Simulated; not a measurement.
# Distances in amorphous CGe₂Sb₂Te₅

Amorphous CGe₂Sb₂Te₅ at 6.35 g/cm³. 80 atoms were held at 1600 K for 0.7 ps with the machine-learned potential MACE-MP-0b2 and cooled to 300 K within 2.7 ps, which gives the atoms little time to settle. After that cell and atoms were relaxed with PBE+D3(BJ), which took the density from 5.40 to 6.35 g/cm³. g(r) compares the number of pairs at each distance with that of a uniform spread of atoms; distances are smeared by 0.09 Å. Other pairs aren't drawn.

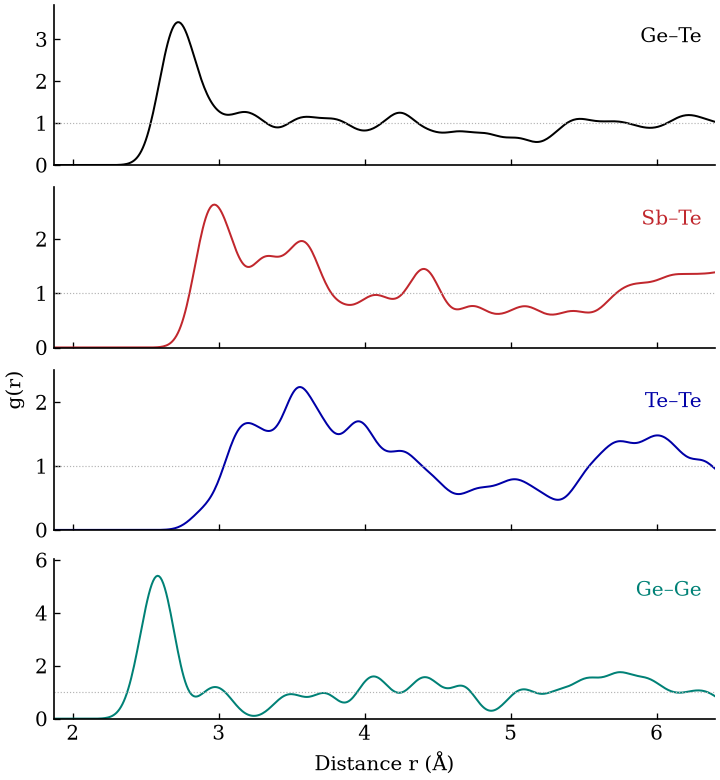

g(r) of Ge–Te peaks at 2.7 Å. The first shell has no sharp end: counted to 3.4 Å, a Ge atom has 3.1 Te neighbours on average, and 0.1 Å less or more makes that 2.9 or 3.3. g(r) of Sb–Te peaks at 3.0 Å. The first shell has no sharp end: counted to 3.9 Å, a Sb atom has 4.9 Te neighbours on average, and 0.1 Å less or more makes that 4.6 or 5.1. The curves end at 6.4 Å, half the width of the periodic box.

Values given without a source come from calculations.

Run time: 19 min on 4 threads of Arm Neoverse V1, shared host (cell relaxation, PBE+D3(BJ), Ge2Sb2Te5C, 80 atoms, k-mesh 1×1×1, cutoff 420 eV).
